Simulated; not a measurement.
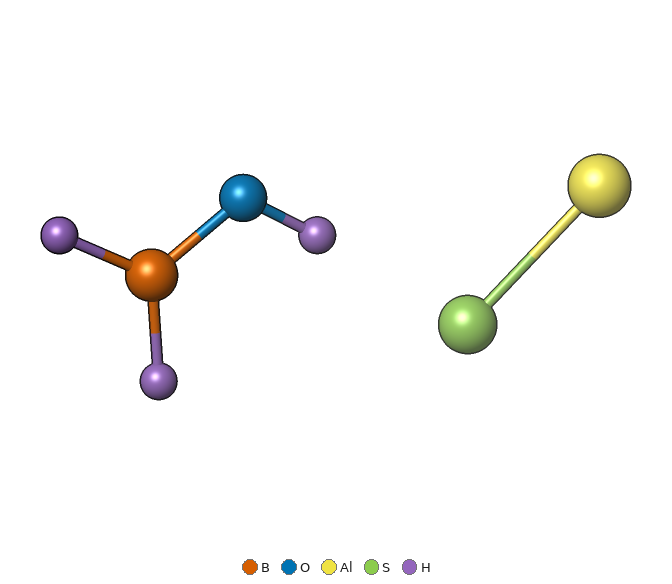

State: charge −1, singlet. The geometry was computed by an optimisation with PBE0-D4/def2-TZVPD. No frequency run is at hand to confirm it as a minimum. Properties computed with RKS PBE0-D4/def2-TZVPPD.

What does the calculation give?

The species is AlBH₃OS⁻.
- HOMO energy (Kohn–Sham orbital): −1.35 eV
- dispersion correction: −13.1 kJ/mol

The PBE0-D4/def2-TZVPPD run behind this (7 atoms in its input) took 3.9 s of wall time on 2 threads of AMD EPYC 7B13. The host was shared, and the program was a development build.
